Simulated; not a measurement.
# Sr2La: a trial structure relaxed

The task: take a trial cell of Sr2La to zero force and stress.

Method: DFT PBE, scalar-relativistic, plane waves, PAW.

2 further runs of the same task are left out: 2 that didn't finish.

## (1) Starting point

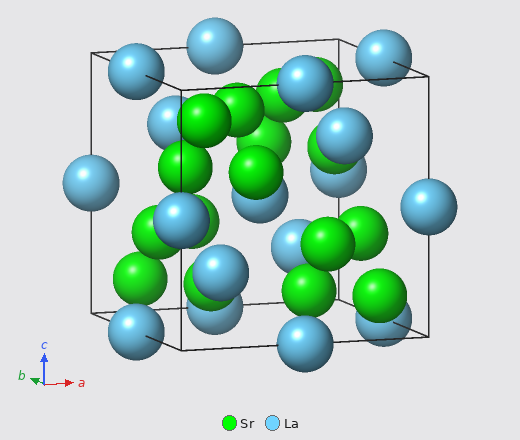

Start, viewed slightly off an axis; strontium green, lanthanum blue. The cell drawn here is the conventional one.

As a file:

```
CELL_PARAMETERS angstrom
0.00000 4.49349 4.49349
4.49349 0.00000 4.49349
4.49349 4.49349 0.00000
ATOMIC_POSITIONS crystal
Sr 0.14524 0.14524 0.14524
Sr 0.14524 0.14524 0.56427
Sr 0.14524 0.56427 0.14524
Sr 0.56427 0.14524 0.14524
La 0.75000 0.75000 0.75000
La 0.50000 0.50000 0.50000
```

The cell is invented: random cell by space group and Wyckoff sites (F-43m, No. 216). Lengths come from tabulated atomic sizes and are only a guess.

## (2) Probe: one point on a coarse mesh

input.yaml reads:

```yaml
crystal:
  lattice:
    - [0.0, 4.49348617, 4.49348617]
    - [4.49348617, 0.0, 4.49348617]
    - [4.49348617, 4.49348617, 0.0]
  atoms:
    - { symbol: Sr, position: [0.14524309, 0.14524309, 0.14524309] }
    - { symbol: Sr, position: [0.14524309, 0.14524309, 0.56427073] }
    - { symbol: Sr, position: [0.14524309, 0.56427073, 0.14524309] }
    - { symbol: Sr, position: [0.56427073, 0.14524309, 0.14524309] }
    - { symbol: La, position: [0.75, 0.75, 0.75] }
    - { symbol: La, position: [0.5, 0.5, 0.5] }
basis:
  ecutwfc: 420
kpoints:
  mp_grid: { grid: [4, 4, 4] }
hamiltonian:
  xc: pbe
scf:
  occupations: { method: gaussian, width: 0.1 }
  lower_state_search: "off"
output:
  forces: true
  stress: true
  eigenvalues: true
```

On the command line:

```console
dft run input.yaml --threads 1 --pin off --max-ram 2560MiB --backend cpu --events-out ev --progress --plain --runs-dir out
```

What it wrote:

```text
[... 32 lines left out ...]
SCF 1 converged in 7 iterations: F = -26668.015431 eV  dr2 = 5.31e-8
SCF converged after 7 iterations
Free energy (F): -26668.015431 eV
Harris-Foulkes:  -26668.015431 eV  (|F-HF|=1.74e-9)
Internal energy: -26667.948008 eV  (E = F + TS)
E sigma→0 (E₀):  -26667.981719 eV
Entropy (-TS):   -0.067423 eV (-11.237 meV/atom)
Fermi energy:    11.358173 eV
--- Per-component energies (eV) ---
  E_band       = -345.676476
  E_kinetic    = 1400.841669
  E_local      = -3226.371089  (includes V_loc(G=0)·N_el)
  E_nonlocal   = 993.990488
  E_hartree    = 864.213308
  E_xc         = -981.603173
  E_vxc        = -957.329472  (∫ρ·V_xc dr)
  E_paw        = -21609.732032  (= ΣΔE_a)
  E_vpaw       = -285.239436  (= ΣTr[D̂ρ^β])
  E_aug_tail   = -0.000005  (compensation charges beyond the density's cutoff)
  E_ewald      = -4109.287174
  E_smearing   = -0.067423  (= −TS)
  E_closure    = -0.000000  (closes the sum)
  Σ components = -26668.015431   (vs F -26668.015431, Δ=0.00e0)
--- Forces (eV/Å), atoms counted from 1 ---
  atom   1  Sr    -2.77827169    -2.77827169    -2.77827169
  atom   2  Sr     2.77827169     2.77827169    -2.77827169
  atom   3  Sr     2.77827169    -2.77827169     2.77827169
  atom   4  Sr    -2.77827169     2.77827169     2.77827169
  atom   5  La    -0.00000000    -0.00000000     0.00000000
  atom   6  La    -0.00000000     0.00000000     0.00000000
  max |Σ_I F_I| component: 8.88e-16 eV/Å
--- Stress (GPa, compression-positive) ---
       14.344431       0.000000       0.000000
       -0.000000      14.344431      -0.000000
        0.000000      -0.000000      14.344431
  P = ⅓ Tr σ = 14.3444 GPa (143.444 kbar)
--- Band table (eV; the first three rows and the last of 8) ---
  k-point 0: bands = ["-24.9493", "-23.9616", "-23.9616", "-23.9616", "-21.4240", "-21.1101", "-9.0084", "-7.4896", "-7.4896", "-7.4896", "-6.8317", "-6.8317", "-5.3458", "-5.3458", "-5.3458", "-5.2534", "-5.2534", "-5.2534", "-5.1465", "-5.1465", "-5.1465", "-4.7017", "-4.7017", "-4.7017", "7.8977", "9.8888", "10.5688", "10.5688", "10.5688", "11.3016", "11.3016", "11.3508", "11.3508", "11.3508", "12.4812", "12.4812", "12.4812", "12.7882"]
  k-point 1: bands = ["-24.9399", "-23.9735", "-23.9618", "-23.9618", "-21.4223", "-21.1131", "-8.9361", "-7.4526", "-7.4479", "-7.4479", "-6.8320", "-6.8320", "-5.4285", "-5.4285", "-5.3458", "-5.3454", "-5.2394", "-5.2394", "-5.1308", "-5.1296", "-5.1296", "-4.8114", "-4.7113", "-4.7113", "8.4754", "10.0351", "10.4509", "10.5540", "10.5540", "11.1424", "11.2164", "11.2164", "11.8169", "11.8169", "12.1442", "12.3714", "12.3714", "12.8340"]
  k-point 2: bands = ["-24.9303", "-23.9856", "-23.9619", "-23.9619", "-21.4206", "-21.1161", "-8.8607", "-7.4070", "-7.4070", "-7.4052", "-6.8240", "-6.8240", "-5.5253", "-5.5253", "-5.4453", "-5.3449", "-5.2238", "-5.2238", "-5.2150", "-5.1042", "-5.1042", "-4.8225", "-4.7238", "-4.7238", "9.4650", "9.8206", "9.9943", "10.6241", "10.6241", "11.0106", "11.3679", "11.3679", "11.6585", "11.6585", "12.4479", "12.4479", "12.7876", "13.0009"]
  k-point 7: bands = ["-24.9240", "-23.9926", "-23.9625", "-23.9624", "-21.4196", "-21.1182", "-8.8007", "-7.4407", "-7.3702", "-7.3333", "-6.8213", "-6.7878", "-5.6365", "-5.5566", "-5.5262", "-5.4283", "-5.2954", "-5.2598", "-5.1497", "-5.0598", "-4.9958", "-4.7885", "-4.7868", "-4.7445", "9.8682", "10.0062", "10.0823", "10.2044", "10.9405", "11.2948", "11.4240", "11.5953", "11.7896", "12.2093", "12.2220", "12.3223", "12.6821", "12.7987"]
```

Run time: 11 s. Hardware: 1 thread of Intel Xeon at 2.50GHz (Skylake/Cascade Lake), shared host; peak memory 0.41 GiB.

The probe gives pressure 14.3 GPa, largest force 4.81 eV/Å, gap on this mesh none (metal). A cheap, loose relaxation comes first.

(Continued in part 2 of 3.)
